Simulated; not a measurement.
C$_{7}$H$_{17}$B: geometry relaxation (part 2 of 2)

C$_{7}$H$_{17}$B; RKS PBE0-D4/def2-TZVP. The geometry is a transition state displaced along its imaginary mode. The reaction was set up to form B1–C5 and C2–C6 and to break B1–C2 (atoms counted from 1 in the order of the input); sticks are drawn by distance alone.

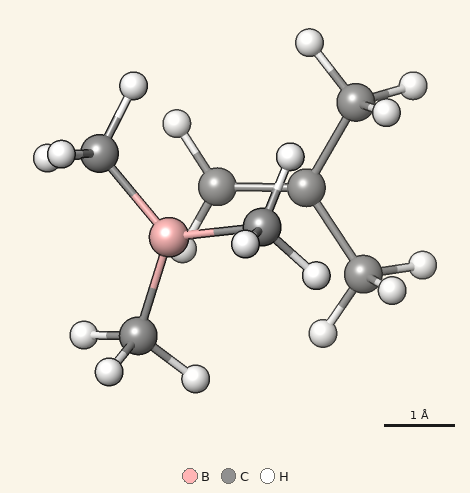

*The geometry at step 18 of the log (ball-and-stick view, seen at a tilt).*

**Trajectory as extended XYZ (Å, eV, eV/Å), 9 of the 35 frames kept, from step=1 to step=35**
```
25
Properties=species:S:1:pos:R:3:forces:R:3 step=1 energy=-8204.94950
B     0.3753   -0.4190   -0.5597    0.2161  -1.5690  -2.6508
C     1.4769   -0.0579    0.4928    0.1421   1.3052   2.0581
C     0.7827    0.2374   -2.0320    0.0110   0.0930   0.4144
C     0.4298   -2.0831   -0.6382    0.0015   0.3673   0.1854
C    -1.4326   -0.0961   -0.4566   -1.5742  -0.7064  -1.5399
C    -0.9478    0.5540    0.5926    1.6542   1.1279   2.3316
C    -0.6358    2.0231    0.5367   -0.7050  -0.0406  -0.0334
C    -0.9631   -0.0482    1.9727   -0.7569   0.2493  -0.1966
H     2.4211   -0.1719   -0.0298    0.2600  -0.1197   0.1463
H     1.4368    0.9707    0.9423    0.4704  -0.7733  -0.5504
H     1.4026   -0.7347    1.3607    0.4786   0.0713  -0.3055
H     0.2357   -0.1102   -2.9192   -0.1570  -0.0529   0.3020
H     1.8389   -0.0190   -2.2188   -0.1944   0.0211   0.0913
H     0.7487    1.3342   -2.0474   -0.0017   0.0284  -0.0517
H     0.0646   -2.5590    0.2800   -0.0393  -0.0431   0.0138
H     1.4972   -2.3537   -0.7019   -0.2044   0.0775  -0.0012
H    -0.0615   -2.5784   -1.4838   -0.1342   0.2566   0.0204
H    -1.9601   -1.0368   -0.2971    0.2982   0.0856  -0.2070
H    -1.7386    0.4878   -1.3289    0.2939  -0.3755   0.0756
H    -0.2391    2.3381   -0.4276   -0.0684  -0.0843  -0.0148
H    -1.6285    2.4671    0.6618    0.0718   0.4609   0.0038
H     0.0115    2.3994    1.3328   -0.1022  -0.2697  -0.0511
H    -1.9649    0.2419    2.3161    0.0467  -0.1756   0.4112
H    -0.2359    0.3504    2.6849    0.0080   0.0643  -0.3497
H    -0.9138   -1.1362    1.9677   -0.0148   0.0017  -0.1016
25
Properties=species:S:1:pos:R:3:forces:R:3 step=5 energy=-8205.59251
B     0.5630   -0.4842   -0.6054    0.4568  -0.1129  -0.0049
C     1.6127   -0.0302    0.5378    0.0636  -0.0763  -0.1022
C     0.8237    0.2474   -2.0076   -0.0756   0.0332  -0.0350
C     0.4180   -2.0812   -0.6464   -0.1163  -0.0515  -0.0468
C    -1.4687   -0.1088   -0.4730   -0.1066   0.1543   0.2485
C    -1.0465    0.5744    0.6177   -0.2802  -0.0918  -0.2332
C    -0.7588    2.0343    0.5467   -0.0336   0.1598   0.0542
C    -1.0693   -0.0443    1.9713   -0.0408   0.0016   0.1480
H     2.5800   -0.3295    0.1079   -0.0402   0.0598   0.0643
H     1.6911    1.0406    0.7456    0.0185  -0.0423  -0.0144
H     1.5293   -0.5718    1.4846   -0.0252   0.0533  -0.0217
H     0.1674   -0.0950   -2.8126    0.0092  -0.0131  -0.0340
H     1.8492    0.0054   -2.3110    0.0169   0.0079  -0.0173
H     0.7691    1.3416   -1.9807    0.0202  -0.0240   0.0289
H     0.0462   -2.5206    0.2864    0.0402   0.0135  -0.0006
H     1.4193   -2.4996   -0.8055    0.0041  -0.0142   0.0045
H    -0.2159   -2.4486   -1.4594    0.0205  -0.0216  -0.0110
H    -1.8731   -1.1072   -0.3772    0.0382  -0.0063   0.0170
H    -1.6402    0.3940   -1.4149    0.0434   0.0252   0.0029
H    -0.4189    2.3359   -0.4436   -0.0329  -0.0094  -0.0002
H    -1.6829    2.5836    0.7654    0.0459  -0.0180   0.0111
H    -0.0166    2.3393    1.2863   -0.0092  -0.0095  -0.0277
H    -1.9984    0.2473    2.4753    0.0198  -0.0018  -0.0092
H    -0.2422    0.3094    2.5887   -0.0094  -0.0128  -0.0117
H    -1.0374   -1.1324    1.9235   -0.0275  -0.0031  -0.0095
25
Properties=species:S:1:pos:R:3:forces:R:3 step=9 energy=-8205.87857
B     1.1066   -0.7152   -0.8088   -0.3352  -0.1566  -0.1275
C     1.8876   -0.1290    0.4312    0.2012  -0.1528  -0.0495
C     1.0531    0.1367   -2.1458    0.2017  -0.0992   0.1137
C     0.6395   -2.2402   -0.7827    0.3124   0.3324   0.0310
C    -1.7933    0.0382   -0.3327   -0.0050  -0.2367  -0.3832
C    -1.3909    0.7090    0.7382    0.1373   0.1117   0.2206
C    -1.0018    2.1512    0.6692   -0.0355   0.2467   0.0989
C    -1.3351    0.0726    2.0902   -0.0503   0.0161   0.1752
H     2.9512   -0.3898    0.2522   -0.2397   0.0823   0.1044
H     1.8558    0.9608    0.5221    0.0010  -0.0508  -0.0787
H     1.6210   -0.5696    1.3987    0.0366  -0.0162  -0.1460
H     0.3067   -0.1823   -2.8807    0.0680  -0.0255   0.1102
H     2.0439    0.0125   -2.6278   -0.2353   0.0744   0.0846
H     0.9363    1.2130   -1.9627    0.0552  -0.1539  -0.0360
H     0.2894   -2.5616    0.2052    0.0516   0.0169  -0.0994
H     1.5517   -2.8306   -0.9901   -0.1689   0.0330   0.0466
H    -0.0991   -2.5282   -1.5373    0.0755   0.1084   0.0378
H    -2.0817   -1.0077   -0.2722   -0.0055   0.0980   0.0132
H    -1.8378    0.5013   -1.3157   -0.0172  -0.0198   0.1272
H    -0.8812    2.4827   -0.3698   -0.0214  -0.0163   0.2363
H    -1.7805    2.7763    1.1439    0.2517  -0.1447  -0.1244
H    -0.0654    2.3408    1.2220   -0.2622  -0.0610  -0.2087
H    -2.1170    0.4965    2.7407    0.1610  -0.0892  -0.0828
H    -0.3718    0.2737    2.5838   -0.1988  -0.0786  -0.1192
H    -1.4873   -1.0110    2.0288    0.0218   0.1817   0.0557
25
Properties=species:S:1:pos:R:3:forces:R:3 step=14 energy=-8205.91789 accepted=F
B     1.1438   -0.7348   -0.8091    0.0163  -0.0041  -0.0085
C     1.9222   -0.1622    0.4327    0.0062  -0.0072  -0.0136
C     1.0865    0.1085   -2.1355    0.0069   0.0028  -0.0029
C     0.6873   -2.2396   -0.8020    0.0030  -0.0006   0.0085
C    -1.7983    0.0449   -0.3375   -0.0001   0.0090   0.0220
C    -1.4334    0.7316    0.7427    0.0133  -0.0265  -0.0064
C    -1.0743    2.1811    0.6783    0.0140  -0.0257  -0.0026
C    -1.3668    0.1017    2.0968   -0.0518   0.0299   0.0005
H     2.9819   -0.4184    0.2809   -0.0128   0.0025  -0.0009
H     1.8881    0.9263    0.5207   -0.0046   0.0044   0.0009
H     1.6389   -0.6119    1.3871   -0.0043  -0.0021  -0.0018
H     0.3290   -0.2220   -2.8499    0.0044   0.0025   0.0110
H     2.0595   -0.0137   -2.6352   -0.0027  -0.0050   0.0079
H     0.9757    1.1826   -1.9646   -0.0042   0.0011   0.0012
H     0.3447   -2.5893    0.1757   -0.0005   0.0063  -0.0069
H     1.5771   -2.8430   -1.0391   -0.0054   0.0109   0.0012
H    -0.0628   -2.4868   -1.5562   -0.0054  -0.0017   0.0011
H    -2.0815   -0.9993   -0.2738    0.0300  -0.0147  -0.0044
H    -1.8388    0.5096   -1.3156   -0.0293   0.0137  -0.0054
H    -1.1232    2.5648   -0.3411   -0.0054   0.0089  -0.0006
H    -1.7495    2.7735    1.3053    0.0061  -0.0049  -0.0097
H    -0.0638    2.3477    1.0643    0.0123   0.0064   0.0068
H    -2.0610    0.5961    2.7852    0.0129  -0.0085   0.0044
H    -0.3667    0.2122    2.5277   -0.0010   0.0029  -0.0048
H    -1.6144   -0.9598    2.0618    0.0024   0.0000   0.0029
25
Properties=species:S:1:pos:R:3:forces:R:3 step=18 energy=-8205.91927
B     1.1385   -0.7180   -0.8003    0.0079   0.0069   0.0193
C     1.9132   -0.1910    0.4648   -0.0200  -0.0098  -0.0123
C     1.0965    0.1690   -2.0982   -0.0157  -0.0089  -0.0062
C     0.6752   -2.2200   -0.8452    0.0247  -0.0225   0.0081
C    -1.8200   -0.0248   -0.3038    0.0194  -0.0077   0.0205
C    -1.4314    0.7050    0.7398   -0.0133   0.0137  -0.0011
C    -1.0572    2.1468    0.6046   -0.0110   0.0083  -0.0199
C    -1.3583    0.1382    2.1218   -0.0069  -0.0142  -0.0087
H     2.9716   -0.4452    0.3046    0.0067  -0.0011   0.0056
H     1.8832    0.8944    0.5911   -0.0024  -0.0190   0.0016
H     1.6254   -0.6747    1.4018    0.0046   0.0135  -0.0196
H     0.3385   -0.1315   -2.8259    0.0174   0.0112   0.0157
H     2.0707    0.0476   -2.5954   -0.0024   0.0055  -0.0010
H     0.9976    1.2390   -1.8951   -0.0013  -0.0140  -0.0011
H     0.3408   -2.6044    0.1231    0.0096   0.0093  -0.0359
H     1.5609   -2.8166   -1.1166   -0.0318   0.0210   0.0142
H    -0.0838   -2.4353   -1.6007    0.0023   0.0003   0.0087
H    -2.0966   -1.0678   -0.1940    0.0017   0.0267   0.0075
H    -1.8822    0.4000   -1.2994    0.0025   0.0033   0.0071
H    -1.1407    2.4926   -0.4280    0.0118  -0.0183   0.0564
H    -1.7008    2.7735    1.2325    0.0121  -0.0185  -0.0198
H    -0.0301    2.3165    0.9472   -0.0312  -0.0120  -0.0144
H    -2.0419    0.6693    2.7938    0.0107  -0.0073  -0.0196
H    -0.3536    0.2602    2.5394   -0.0091  -0.0043  -0.0084
H    -1.6154   -0.9227    2.1380    0.0138   0.0379   0.0034
25
Properties=species:S:1:pos:R:3:forces:R:3 step=22 energy=-8205.92193
B     1.1318   -0.7348   -0.8021    0.0274  -0.0223  -0.0279
C     1.8831   -0.2767    0.5023   -0.0119   0.0139   0.0110
C     1.1021    0.2243   -2.0496    0.0030   0.0090   0.0210
C     0.6835   -2.2371   -0.9427   -0.0238   0.0320   0.0173
C    -1.8017   -0.0903   -0.2452    0.0109   0.0066   0.0027
C    -1.4271    0.7099    0.7509    0.0079   0.0003   0.0067
C    -1.0876    2.1497    0.5294    0.0036  -0.0505  -0.0011
C    -1.3265    0.2274    2.1632    0.0152   0.0007  -0.0345
H     2.9459   -0.5208    0.3536   -0.0107  -0.0029  -0.0005
H     1.8475    0.8006    0.6868   -0.0008  -0.0205  -0.0042
H     1.5749   -0.8080    1.4065    0.0046   0.0063  -0.0172
H     0.3613   -0.0420   -2.8070    0.0000   0.0029   0.0057
H     2.0861    0.1472   -2.5372   -0.0127  -0.0015   0.0167
H     0.9841    1.2793   -1.7856    0.0017  -0.0250  -0.0099
H     0.3501   -2.6845   -0.0022    0.0033   0.0035  -0.0181
H     1.5729   -2.8081   -1.2483    0.0111   0.0049  -0.0039
H    -0.0726   -2.4110   -1.7121    0.0070   0.0024   0.0106
H    -2.0502   -1.1317   -0.0703    0.0003   0.0330  -0.0080
H    -1.8817    0.2751   -1.2639   -0.0004  -0.0189   0.0371
H    -1.1883    2.4337   -0.5186   -0.0044   0.0021   0.0055
H    -1.7358    2.7963    1.1295   -0.0087   0.0066  -0.0009
H    -0.0604    2.3574    0.8477   -0.0043  -0.0008  -0.0010
H    -2.0177    0.7801    2.8081   -0.0036  -0.0035   0.0031
H    -0.3211    0.4007    2.5615   -0.0151  -0.0038  -0.0101
H    -1.5528   -0.8369    2.2453    0.0004   0.0254   0.0000
25
Properties=species:S:1:pos:R:3:forces:R:3 step=27 energy=-8205.92420
B     1.1280   -0.7399   -0.7980    0.0101  -0.0048  -0.0022
C     1.8537   -0.3661    0.5475   -0.0159   0.0006  -0.0014
C     1.1209    0.2939   -1.9841   -0.0063   0.0001   0.0078
C     0.6806   -2.2281   -1.0448    0.0125  -0.0126   0.0148
C    -1.7941   -0.1759   -0.1706   -0.0066   0.0226   0.0150
C    -1.4207    0.7013    0.7595   -0.0109  -0.0127  -0.0123
C    -1.1201    2.1289    0.4310   -0.0079  -0.0145  -0.0096
C    -1.2840    0.3226    2.1998   -0.0004  -0.0123  -0.0203
H     2.9138   -0.6305    0.4174   -0.0030  -0.0029  -0.0006
H     1.8371    0.7007    0.7870   -0.0012  -0.0159  -0.0017
H     1.5052   -0.9361    1.4127    0.0058   0.0126  -0.0159
H     0.3966    0.0737   -2.7722    0.0097   0.0057   0.0129
H     2.1154    0.2470   -2.4531   -0.0057  -0.0025   0.0045
H     0.9962    1.3307   -1.6597    0.0006  -0.0179  -0.0066
H     0.3705   -2.7555   -0.1380    0.0076   0.0178  -0.0335
H     1.5666   -2.7647   -1.4199   -0.0217   0.0177   0.0082
H    -0.0905   -2.3428   -1.8105    0.0076   0.0013   0.0140
H    -2.0190   -1.2068    0.0822    0.0116   0.0326  -0.0070
H    -1.9053    0.1146   -1.2103    0.0129  -0.0121   0.0370
H    -1.2480    2.3376   -0.6323    0.0056  -0.0077   0.0318
H    -1.7737    2.8014    0.9973    0.0053  -0.0105  -0.0058
H    -0.0926    2.3833    0.7142   -0.0124  -0.0067  -0.0081
H    -1.9687    0.9114    2.8200    0.0049  -0.0052  -0.0105
H    -0.2727    0.5350    2.5621   -0.0102  -0.0049  -0.0052
H    -1.4951   -0.7358    2.3628    0.0082   0.0322  -0.0051
25
Properties=species:S:1:pos:R:3:forces:R:3 step=31 energy=-8205.92477
B     1.1302   -0.7434   -0.7961   -0.0093   0.0038   0.0051
C     1.8454   -0.3962    0.5607    0.0072  -0.0010  -0.0018
C     1.1303    0.3113   -1.9623    0.0000  -0.0014  -0.0004
C     0.6819   -2.2246   -1.0754    0.0072  -0.0071  -0.0036
C    -1.7893   -0.1979   -0.1474    0.0016  -0.0009   0.0035
C    -1.4222    0.7018    0.7622   -0.0005   0.0007  -0.0005
C    -1.1409    2.1249    0.4039    0.0041  -0.0015  -0.0017
C    -1.2707    0.3537    2.2075    0.0002  -0.0003   0.0001
H     2.9014   -0.6822    0.4421   -0.0031   0.0002   0.0014
H     1.8465    0.6675    0.8118    0.0000  -0.0011  -0.0004
H     1.4745   -0.9680    1.4147   -0.0010   0.0004  -0.0008
H     0.4062    0.1105   -2.7551    0.0007  -0.0012   0.0000
H     2.1250    0.2647   -2.4303    0.0028   0.0006  -0.0033
H     1.0126    1.3426   -1.6208    0.0004   0.0004   0.0012
H     0.3899   -2.7800   -0.1808    0.0013   0.0022  -0.0041
H     1.5607   -2.7457   -1.4857   -0.0072   0.0036   0.0023
H    -0.1034   -2.3178   -1.8293    0.0025  -0.0002   0.0032
H    -1.9972   -1.2258    0.1268   -0.0001  -0.0010   0.0006
H    -1.9065    0.0690   -1.1914   -0.0015   0.0020  -0.0034
H    -1.2830    2.3119   -0.6607   -0.0002   0.0003   0.0002
H    -1.7942    2.8009    0.9654   -0.0010   0.0015   0.0014
H    -0.1127    2.3942    0.6690   -0.0026  -0.0006   0.0002
H    -1.9556    0.9486    2.8207   -0.0010   0.0006   0.0008
H    -0.2587    0.5819    2.5569   -0.0002   0.0007  -0.0003
H    -1.4702   -0.7021    2.3935   -0.0001  -0.0006   0.0005
25
Properties=species:S:1:pos:R:3:forces:R:3 step=35 energy=-8205.92482
B     1.1317   -0.7451   -0.7967    0.0003   0.0007  -0.0008
C     1.8433   -0.4077    0.5644   -0.0023   0.0026  -0.0003
C     1.1344    0.3164   -1.9567    0.0005  -0.0011  -0.0008
C     0.6852   -2.2246   -1.0883   -0.0027   0.0035   0.0028
C    -1.7867   -0.2052   -0.1377   -0.0005   0.0002  -0.0015
C    -1.4233    0.7030    0.7649    0.0003  -0.0011  -0.0003
C    -1.1493    2.1247    0.3959   -0.0010   0.0024   0.0007
C    -1.2682    0.3663    2.2124   -0.0011   0.0005   0.0014
H     2.8950   -0.7111    0.4542    0.0020  -0.0014   0.0005
H     1.8585    0.6557    0.8160    0.0002   0.0002   0.0000
H     1.4566   -0.9739    1.4151    0.0003  -0.0009   0.0000
H     0.4111    0.1206   -2.7516   -0.0003   0.0006  -0.0003
H     2.1295    0.2713   -2.4243   -0.0007   0.0002   0.0014
H     1.0173    1.3459   -1.6095   -0.0002  -0.0004  -0.0001
H     0.4055   -2.7925   -0.1979   -0.0002  -0.0015   0.0025
H     1.5599   -2.7367   -1.5169    0.0039  -0.0028  -0.0027
H    -0.1090   -2.3106   -1.8336   -0.0009   0.0003  -0.0021
H    -1.9889   -1.2321    0.1442   -0.0001  -0.0005  -0.0002
H    -1.9071    0.0539   -1.1835   -0.0002  -0.0006   0.0007
H    -1.2939    2.3036   -0.6697   -0.0001   0.0002  -0.0003
H    -1.8046    2.8018    0.9538    0.0005  -0.0009  -0.0008
H    -0.1219    2.4003    0.6574    0.0015   0.0003   0.0002
H    -1.9561    0.9618    2.8221    0.0006  -0.0004  -0.0002
H    -0.2573    0.6031    2.5591    0.0005   0.0002   0.0002
H    -1.4615   -0.6892    2.4065   -0.0001  -0.0004   0.0001
```

Cost: the PBE0-D4/def2-TZVP run behind this (25 atoms in its input) took 96 s on one NVIDIA H100 GPU, with 4 threads of AMD EPYC 7R13. Command: `dft run in.yaml --threads 4 --pin off --events-out ev --progress --plain --max-ram 66560MiB --backend cuda --devices 0, --max-vram 37GiB`. The host and GPU were shared with other jobs. The program was a development build.
